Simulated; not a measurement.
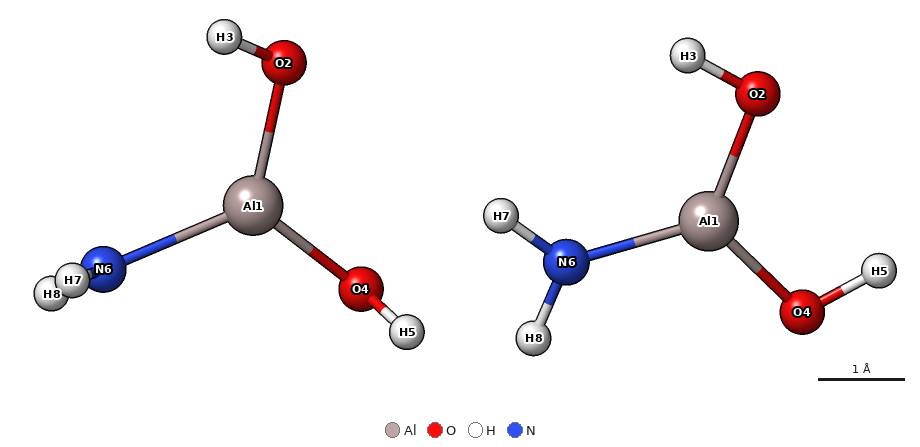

Two geometries of AlNH$_{4}$O$_{2}$, drawn at one scale. One is the start of a relaxation, the other its converged end. The picture is a ball-and-stick view, seen at a tilt.

Theory: RKS PBE0-D4/STO-3G. Settings: no spin polarisation; force threshold 0.02 eV/Å; at most 40 steps.

Q: Which geometry has the lower energy?

A: The right one is the relaxed one. The run prepares the start of a later molecular dynamics calculation, from a guessed geometry. Over 10 geometry steps the energy falls by 130.2 kJ/mol. Largest force component: 3.2 eV/Å at the start, 0.014 eV/Å at the end. The largest move after the best rigid fit is that of H7, 1.01 Å. Largest moves by element: H 1.01 Å, O 0.47 Å, Al 0.25 Å, N 0.09 Å. Some distances before and after: Al1–N6 1.920 → 1.728 Å, Al1–O4 1.780 → 1.703 Å, Al1–O2 1.780 → 1.707 Å, N6–H7 1.060 → 1.031 Å. Bond angles that change, for instance: H7–N6–H8 120.0° → 109.0°, Al1–N6–H7 120.0° → 126.3°, Al1–O4–H5 109.5° → 104.3°. Among other motions, groups turn about Al1–O4 by about 90°, Al1–N6 by about 65°. Cost: 19 s on 1 thread of Arm Neoverse V1 (shared host), peak memory 0.12 GiB.

Limits of the set-up: STO-3G is a minimal basis, so the numbers are rough.
